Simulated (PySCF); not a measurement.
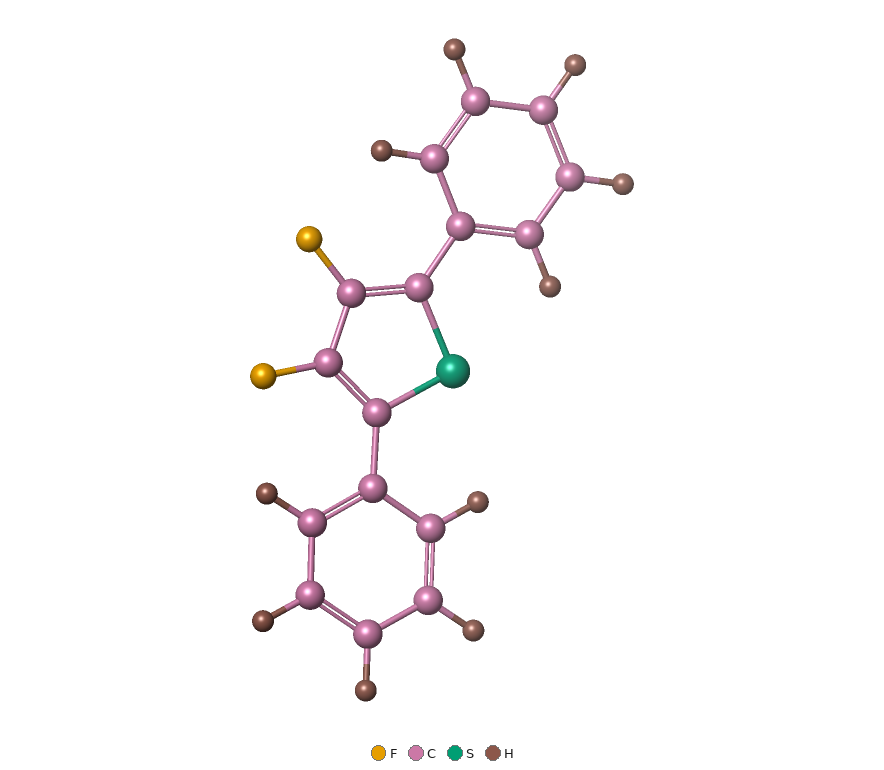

The geometry was computed by an optimisation with GFN2-xTB. No frequency run is at hand to confirm it as a minimum. Method: ωB97X-D/6-31G*, gas phase (PySCF 2.14.0). Excitations: vertical, Tamm–Dancoff approximation.

### Give the lowest vertical singlet excitation at this level.

4.17 eV.

### Estimate the HOMO energy (Kohn–Sham orbital).

−7.40 eV.

### Give the LUMO energy (Kohn–Sham orbital) at this level.

0.00 eV.

### What is the dipole moment?

1.60 D.

The PySCF run behind this (29 atoms in its input) took 1.9 min on one thread of Arm Neoverse N1, with a peak memory of 0.57 GiB. The host was shared, so the time is rough.
